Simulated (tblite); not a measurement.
**Geometry relaxation, with input and output: SnH2BrO**

SnH2BrO, multiplicity 2, computed with GFN1-xTB, U-SCC (tblite 0.8.0).

The geometry comes from this level: GFN2-xTB.

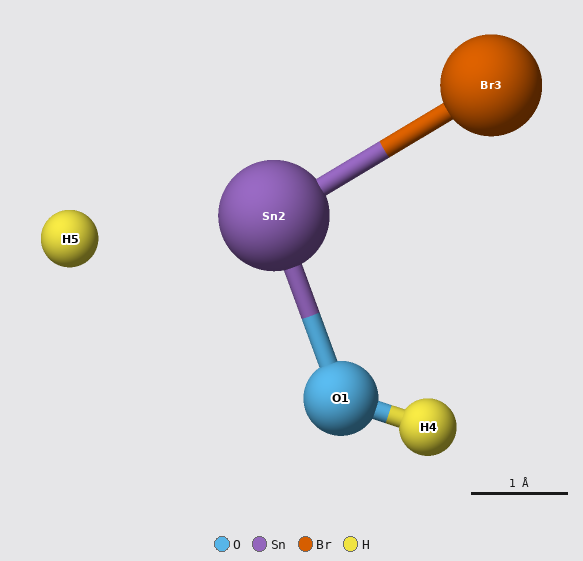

**Figure 1.** The structure as given in the input (ball-and-stick view, seen at a tilt; atoms are numbered from 1 in the order of the input). Sticks mark near contacts. Bond lengths as drawn: Br–Sn 2.65 Å, H–O 0.95 Å and O–Sn 2.04 Å.

### Summary

- outcome: converged
- total energy: −12.167917 hartree
- basis functions: 26
- largest force: 0.001 eV/Å
- dipole moment: 3.19 D
- hardware: 1 thread of Intel Xeon @ 2.70GHz, 189 GiB of memory available, shared host
- wall time: 0.9 s
- peak memory: 0.084 GiB

The record of the run, not the program, notes: bonds changed in the optimisation.

### The input (script.py)
```python
"""GFN1-xTB geometry optimisation"""
import json
import numpy as np
from tblite.interface import Calculator
from tblite.interface import symbols_to_numbers
from scipy.optimize import minimize

symbols = list(map(str, np.loadtxt("input.xyz", skiprows=2, usecols=0, dtype=str, ndmin=1)))
numbers = np.array(symbols_to_numbers(symbols))
positions = np.loadtxt("input.xyz", skiprows=2, usecols=(1, 2, 3), ndmin=2) / 0.5291772

xtb = Calculator("GFN1-xTB", numbers, positions, charge=0, uhf=1)
xtb.set("verbosity", 0)
xtb.set("accuracy", 0.01)
xtb.add("spin-polarization", 1.0)
last, frames, energies, grads = [None], [], [], []

def fun(x):
    xtb.update(x.reshape(-1, 3))
    last[0] = xtb.singlepoint(last[0])
    return float(last[0].get('energy')), last[0].get('gradient').ravel()

def show(x):
    e, g = fun(x)
    frames.append(x.reshape(-1, 3).tolist())
    energies.append(e)
    grads.append(g.reshape(-1, 3).tolist())
    print(f"{len(energies) - 1:4d} {e:16.9f} {np.abs(g).max():12.3e} {np.linalg.norm(g):12.3e}")

print("step      energy/Eh       max grad     grad norm")
show(positions.ravel())
opt = minimize(fun, positions.ravel(), jac=True, method="BFGS", callback=show, options={"gtol": 3e-05, "maxiter": 500})
print("converged:", opt.success, "-", opt.message)
fun(opt.x)
res = last[0]
final = opt.x.reshape(-1, 3)
print("final geometry (angstrom)")
for s, p in zip(symbols, final * 0.529177210903):
    print(f"{s:<2} {p[0]:12.6f} {p[1]:12.6f} {p[2]:12.6f}")
print(f"Total energy: {res.get('energy') * 627.5095:.8f} kcal/mol")
eps = np.atleast_2d(res.get("orbital-energies")) * 27.211386
occ = np.atleast_2d(res.get("orbital-occupations"))
filled = occ.sum(axis=0) if eps.shape[0] == 1 else occ[0]
homo = np.nonzero(filled > 0.5)[0].max()
print(f"HOMO {eps[0, homo]:.4f} eV")
if homo + 1 < eps.shape[1]:
    print(f"LUMO {eps[0, homo + 1]:.4f} eV, gap {eps[0, homo + 1] - eps[0, homo]:.4f} eV")
mu = res.get("dipole") * 2.541746
print(f"Dipole moment: {np.linalg.norm(mu):.4f} D, components " + " ".join(f"{c:.4f}" for c in mu))
q = res.get("charges")
print("Charges:", " ".join(f"{s}{i + 1}={c:+.4f}" for i, (s, c) in enumerate(zip(symbols, q))))
out = {k: np.asarray(res.get(k)).tolist() for k in ("energy", "gradient", "charges", "dipole", "orbital-energies", "orbital-occupations")}
out.update(symbols=symbols, positions=(positions * 0.529177210903).tolist(), final=final.tolist(), frames=frames, step_energies=energies, grads=grads, success=bool(opt.success))
json.dump(out, open("results.json", "w"))
```

### File input.xyz
```
5

O     -1.236130     0.177110    -0.499580
Sn     0.749210     0.211750    -0.049470
Br     1.090070    -2.231440     0.914950
H     -1.853230    -0.546010    -0.409350
H      1.250070     2.388590     0.043450
```

Launched with:
```bash
python script.py
```

### Output
```
step      energy/Eh       max grad     grad norm
   0    -12.144218861    1.616e-02    2.596e-02
   1    -12.147148533    1.524e-02    2.154e-02
   2    -12.150806527    2.021e-02    2.929e-02
   3    -12.151670478    1.858e-02    2.503e-02
   4    -12.152597714    9.868e-03    1.934e-02
   5    -12.153241381    7.225e-03    1.518e-02
   6    -12.153628845    7.543e-03    1.472e-02
   7    -12.154062119    8.805e-03    1.795e-02
   8    -12.154818060    1.201e-02    2.339e-02
   9    -12.156079210    1.808e-02    3.123e-02
  10    -12.157757679    2.537e-02    4.157e-02
  11    -12.159508093    2.444e-02    3.997e-02
  12    -12.162081195    1.305e-02    2.436e-02
  13    -12.163094496    6.053e-03    1.108e-02
  14    -12.163287075    4.314e-03    9.389e-03
  15    -12.163455950    6.408e-03    1.055e-02
  16    -12.163623964    4.128e-03    9.459e-03
  17    -12.163895973    5.677e-03    1.215e-02
  18    -12.164319471    7.826e-03    1.432e-02
  19    -12.164869239    9.884e-03    1.950e-02
  20    -12.165418165    1.172e-02    2.174e-02
  21    -12.166183367    9.948e-03    1.973e-02
  22    -12.166704019    6.730e-03    1.133e-02
  23    -12.166913510    2.340e-03    5.587e-03
  24    -12.166979673    2.487e-03    5.639e-03
  25    -12.167035018    2.311e-03    6.044e-03
  26    -12.167128192    2.506e-03    6.692e-03
  27    -12.167283126    3.438e-03    7.246e-03
  28    -12.167511534    3.942e-03    6.572e-03
  29    -12.167675952    3.132e-03    4.363e-03
  30    -12.167738633    1.346e-03    2.784e-03
  31    -12.167751429    8.986e-04    1.985e-03
  32    -12.167757467    8.342e-04    1.801e-03
  33    -12.167765876    1.241e-03    2.135e-03
  34    -12.167780122    1.965e-03    2.784e-03
  35    -12.167804451    2.550e-03    3.518e-03
  36    -12.167842873    2.949e-03    4.161e-03
  37    -12.167882138    2.491e-03    3.783e-03
  38    -12.167898060    1.160e-03    1.947e-03
  39    -12.167905341    4.914e-04    9.652e-04
  40    -12.167906221    3.994e-04    6.305e-04
  41    -12.167906601    2.093e-04    4.375e-04
  42    -12.167906948    2.216e-04    4.196e-04
  43    -12.167907589    2.239e-04    4.357e-04
  44    -12.167908754    2.191e-04    5.008e-04
  45    -12.167910760    3.065e-04    6.354e-04
  46    -12.167913694    4.243e-04    8.371e-04
  47    -12.167915632    4.114e-04    7.893e-04
  48    -12.167916766    2.368e-04    4.410e-04
  49    -12.167917223    5.251e-05    8.830e-05
  50    -12.167917261    1.662e-05    2.793e-05
converged: True - Optimization terminated successfully.
final geometry (angstrom)
O     -1.127443     0.205665    -0.453989
Sn     0.832489     0.060646    -0.535783
Br     1.406548    -1.792208     1.144393
H     -2.020930    -0.087376    -0.571356
H      0.909326     1.613272     0.416735
Total energy: -7635.48367635 kcal/mol
HOMO -11.0716 eV
LUMO -5.3463 eV, gap 5.7253 eV
Dipole moment: 3.1920 D, components 1.2445 1.0189 -2.7571
Charges: O1=-0.6180 Sn2=+0.3601 Br3=-0.1077 H4=+0.3337 H5=+0.0318
```

### Trajectory as extended XYZ (Å, eV, eV/Å), 19 of the 51 frames kept, from step=0 to step=50
```
5
Properties=species:S:1:pos:R:3:forces:R:3 step=0 energy=-330.46103
O    -1.2361    0.1771   -0.4996    0.5425  -0.2615   0.2910
Sn    0.7492    0.2117   -0.0495   -0.1176   0.2066   0.0123
Br    1.0901   -2.2314    0.9150   -0.0880   0.5855  -0.1812
H    -1.8532   -0.5460   -0.4093   -0.0195   0.3007  -0.1125
H     1.2501    2.3886    0.0435   -0.3175  -0.8312  -0.0096
5
Properties=species:S:1:pos:R:3:forces:R:3 step=3 energy=-330.66380
O    -1.1380    0.1244   -0.4407   -0.4542   0.1724  -0.0272
Sn    0.7490    0.2671   -0.0491    0.9555   0.2965  -0.2141
Br    1.0732   -2.1155    0.8816    0.0923  -0.2853   0.2357
H    -1.8617   -0.4824   -0.4341   -0.2829   0.0161  -0.0705
H     1.1774    2.2064    0.0423   -0.3107  -0.1998   0.0760
5
Properties=species:S:1:pos:R:3:forces:R:3 step=6 energy=-330.71709
O    -1.1492    0.1349   -0.4329    0.2301   0.1612   0.1124
Sn    0.8098    0.2847   -0.0710   -0.1480  -0.3879  -0.3691
Br    1.0791   -2.1221    0.8968    0.0824  -0.0393   0.1603
H    -1.8827   -0.4720   -0.4425    0.1028   0.1910  -0.0235
H     1.1430    2.1745    0.0497   -0.2673   0.0749   0.1199
5
Properties=species:S:1:pos:R:3:forces:R:3 step=8 energy=-330.74945
O    -1.1443    0.1570   -0.4205    0.0454  -0.2067   0.1026
Sn    0.8485    0.2692   -0.1152   -0.4672  -0.5009  -0.3295
Br    1.0902   -2.1338    0.9215    0.0616   0.1619   0.0766
H    -1.8926   -0.4524   -0.4502    0.6174   0.5591   0.0182
H     1.0983    2.1599    0.0643   -0.2572  -0.0135   0.1321
5
Properties=species:S:1:pos:R:3:forces:R:3 step=11 energy=-330.87707
O    -1.0765    0.2112   -0.3512   -0.5387  -0.6743  -0.2729
Sn    0.9414    0.1878   -0.2979   -0.7174  -0.3286   0.1270
Br    1.1302   -2.1208    1.0038    0.0620   0.5075  -0.1643
H    -1.8891   -0.3243   -0.4821    1.2569   0.8441   0.2349
H     0.8939    2.0461    0.1274   -0.0628  -0.3488   0.0754
5
Properties=species:S:1:pos:R:3:forces:R:3 step=14 energy=-330.97990
O    -1.0142    0.2019   -0.3130   -0.2091   0.0613  -0.2218
Sn    0.9366    0.1408   -0.3780    0.0949  -0.1043   0.0335
Br    1.1479   -2.0436    1.0212    0.1169   0.1926  -0.0056
H    -1.8445   -0.2149   -0.4920   -0.1097  -0.0059   0.0687
H     0.7742    1.9159    0.1619    0.1070  -0.1438   0.1253
5
Properties=species:S:1:pos:R:3:forces:R:3 step=17 energy=-330.99647
O    -1.0179    0.2082   -0.3292    0.2395   0.1245  -0.1803
Sn    0.9546    0.1255   -0.3965   -0.2919   0.0266  -0.1787
Br    1.1676   -1.9993    1.0270    0.1423  -0.0557   0.1658
H    -1.8580   -0.1893   -0.4893   -0.2301  -0.1037   0.0115
H     0.7538    1.8550    0.1881    0.1403   0.0084   0.1817
5
Properties=species:S:1:pos:R:3:forces:R:3 step=19 energy=-331.02296
O    -1.0391    0.2354   -0.3955    0.0002  -0.1537  -0.1168
Sn    0.9464    0.0883   -0.4259   -0.4930   0.5082  -0.3431
Br    1.2153   -1.9513    1.0499    0.1286  -0.3174   0.3533
H    -1.8939   -0.1782   -0.4729    0.2062   0.1021   0.0084
H     0.7712    1.8059    0.2444    0.1580  -0.1392   0.0983
5
Properties=species:S:1:pos:R:3:forces:R:3 step=22 energy=-331.07288
O    -1.0741    0.2616   -0.5123   -0.3461  -0.2134   0.1244
Sn    0.8804    0.0652   -0.4943    0.0997   0.2429  -0.0724
Br    1.3031   -1.8875    1.1100    0.0101  -0.0092   0.0792
H    -1.9297   -0.1504   -0.4461    0.1224   0.1240  -0.1183
H     0.8203    1.7111    0.3426    0.1139  -0.1443  -0.0128
5
Properties=species:S:1:pos:R:3:forces:R:3 step=25 energy=-331.08189
O    -1.0853    0.2553   -0.5293    0.0596  -0.0614   0.1189
Sn    0.8792    0.0761   -0.5193   -0.0334  -0.1075  -0.0636
Br    1.3262   -1.8527    1.1261   -0.0095   0.0893  -0.0289
H    -1.9458   -0.1304   -0.4501   -0.1107  -0.0158  -0.1100
H     0.8257    1.6517    0.3725    0.0940   0.0953   0.0836
5
Properties=species:S:1:pos:R:3:forces:R:3 step=28 energy=-331.09486
O    -1.0981    0.2191   -0.5115    0.1559   0.0007   0.0696
Sn    0.8728    0.0785   -0.5539   -0.2027  -0.0548  -0.0850
Br    1.3446   -1.7885    1.1323    0.0390  -0.0485   0.0408
H    -1.9851   -0.1115   -0.4860   -0.0381  -0.0181  -0.0814
H     0.8659    1.6024    0.4191    0.0460   0.1206   0.0560
5
Properties=species:S:1:pos:R:3:forces:R:3 step=31 energy=-331.10138
O    -1.1051    0.1891   -0.4782    0.0088   0.0440   0.0202
Sn    0.8540    0.0871   -0.5573   -0.0222  -0.0040   0.0395
Br    1.3384   -1.7850    1.1280    0.0462  -0.0169   0.0067
H    -1.9985   -0.1221   -0.5168   -0.0276  -0.0026  -0.0386
H     0.9112    1.6309    0.4243   -0.0053  -0.0205  -0.0277
5
Properties=species:S:1:pos:R:3:forces:R:3 step=33 energy=-331.10178
O    -1.1040    0.1950   -0.4776   -0.0638   0.0184   0.0216
Sn    0.8535    0.0863   -0.5518    0.0142  -0.0179   0.0462
Br    1.3384   -1.7947    1.1278    0.0367   0.0089  -0.0088
H    -1.9955   -0.1250   -0.5159    0.0144   0.0169  -0.0364
H     0.9075    1.6383    0.4175   -0.0015  -0.0263  -0.0226
5
Properties=species:S:1:pos:R:3:forces:R:3 step=36 energy=-331.10387
O    -1.1136    0.2147   -0.4711   -0.1517  -0.0506   0.0158
Sn    0.8452    0.0762   -0.5402    0.0303  -0.0245   0.0312
Br    1.3623   -1.8038    1.1340    0.0101   0.0319  -0.0211
H    -1.9998   -0.1224   -0.5329    0.1078   0.0600  -0.0186
H     0.9059    1.6352    0.4102    0.0034  -0.0167  -0.0072
5
Properties=species:S:1:pos:R:3:forces:R:3 step=39 energy=-331.10557
O    -1.1299    0.2193   -0.4517   -0.0249  -0.0253  -0.0053
Sn    0.8314    0.0650   -0.5390    0.0011   0.0026   0.0006
Br    1.3943   -1.7894    1.1415    0.0046  -0.0061   0.0026
H    -2.0123   -0.1081   -0.5675    0.0222   0.0238   0.0034
H     0.9164    1.6132    0.4168   -0.0030   0.0050  -0.0013
5
Properties=species:S:1:pos:R:3:forces:R:3 step=42 energy=-331.10562
O    -1.1290    0.2163   -0.4488    0.0011  -0.0102  -0.0074
Sn    0.8320    0.0658   -0.5399    0.0014  -0.0015   0.0061
Br    1.3930   -1.7892    1.1410    0.0064  -0.0043   0.0004
H    -2.0119   -0.1066   -0.5689   -0.0064   0.0114   0.0021
H     0.9159    1.6137    0.4165   -0.0025   0.0046  -0.0012
5
Properties=species:S:1:pos:R:3:forces:R:3 step=44 energy=-331.10566
O    -1.1283    0.2152   -0.4484   -0.0066  -0.0100  -0.0087
Sn    0.8323    0.0656   -0.5393    0.0060  -0.0099   0.0088
Br    1.3940   -1.7906    1.1413    0.0046   0.0022  -0.0044
H    -2.0123   -0.1045   -0.5693   -0.0029   0.0113   0.0030
H     0.9143    1.6143    0.4156   -0.0011   0.0064   0.0014
5
Properties=species:S:1:pos:R:3:forces:R:3 step=47 energy=-331.10585
O    -1.1264    0.2076   -0.4511   -0.0212  -0.0049  -0.0063
Sn    0.8331    0.0623   -0.5359    0.0112  -0.0203   0.0085
Br    1.4032   -1.7944    1.1437   -0.0019   0.0137  -0.0112
H    -2.0181   -0.0904   -0.5713    0.0096   0.0053   0.0034
H     0.9081    1.6149    0.4145    0.0023   0.0062   0.0057
5
Properties=species:S:1:pos:R:3:forces:R:3 step=50 energy=-331.10590
O    -1.1274    0.2057   -0.4540    0.0008   0.0005   0.0001
Sn    0.8325    0.0607   -0.5358    0.0001  -0.0003   0.0000
Br    1.4065   -1.7922    1.1444   -0.0001   0.0002  -0.0002
H    -2.0209   -0.0874   -0.5714   -0.0008  -0.0005  -0.0001
H     0.9093    1.6133    0.4167    0.0001   0.0000   0.0001
```

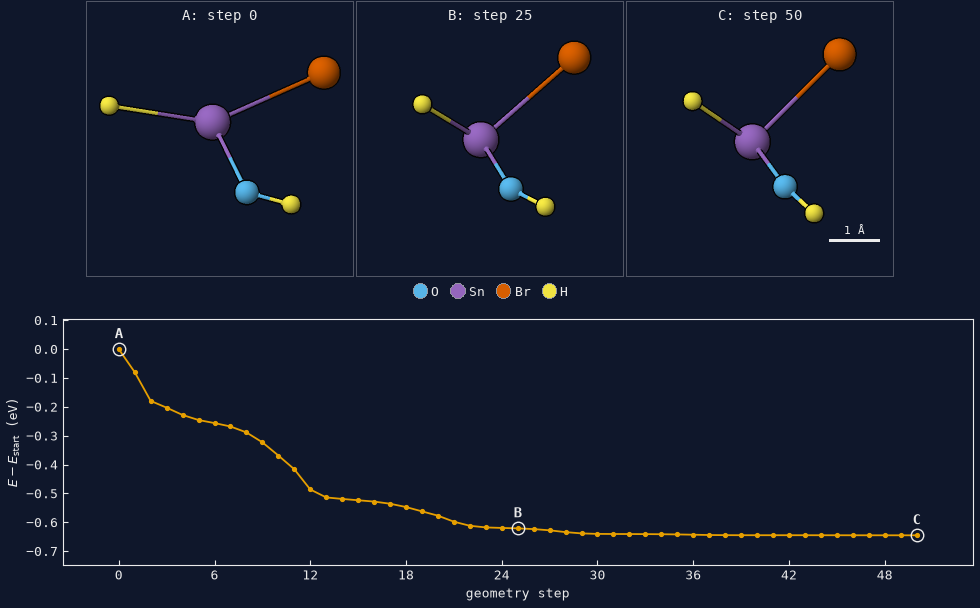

**Figure 2.** Frames of the relaxation (ball-and-stick view, seen at a tilt) above the curves, on which the letters mark them (steps are counted from 0).

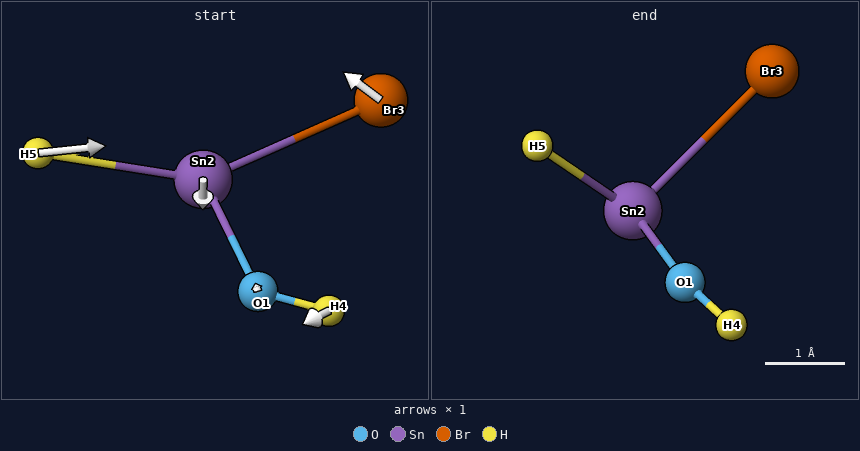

**Figure 3.** Before (left) and after (right) the relaxation, at one scale (ball-and-stick view, seen at a tilt). The white arrows give the displacements, at true length. The largest move after the best rigid fit is that of H5, 0.89 Å. By element the largest moves are H 0.89 Å, Br 0.62 Å, Sn 0.54 Å, O 0.12 Å. Among the contacts that change: Sn2–H5 2.236 → 1.823 Å, Sn2–Br3 2.649 → 2.566 Å, O1–Sn2 2.036 → 1.967 Å, O1–H4 0.955 → 0.948 Å. Among the angles that change: Br3–Sn2–H5 148.7° → 105.3°, Sn2–O1–H4 128.5° → 155.7°, O1–Sn2–H5 104.1° → 87.6°. The energy falls by 0.645 eV in 50 geometry steps. Largest force component: 0.83 eV/Å at the start, 0.00085 eV/Å at the end. (Atoms are counted from 1 in the order of the input.)

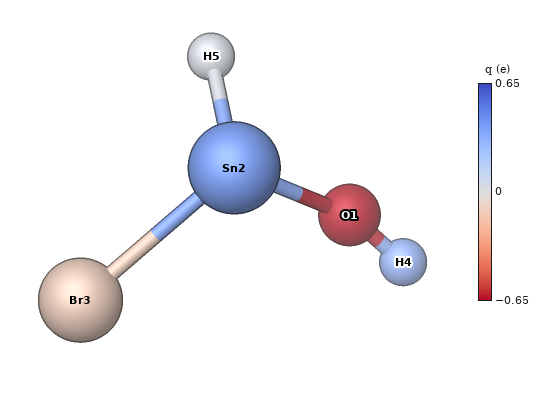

**Figure 4.** Mulliken charges, as the colour of each atom (ball-and-stick view, seen at a tilt; atoms are numbered from 1 in the order of the input). By element: O −0.62, Sn +0.36, Br −0.11 and H +0.03 to +0.33 e.
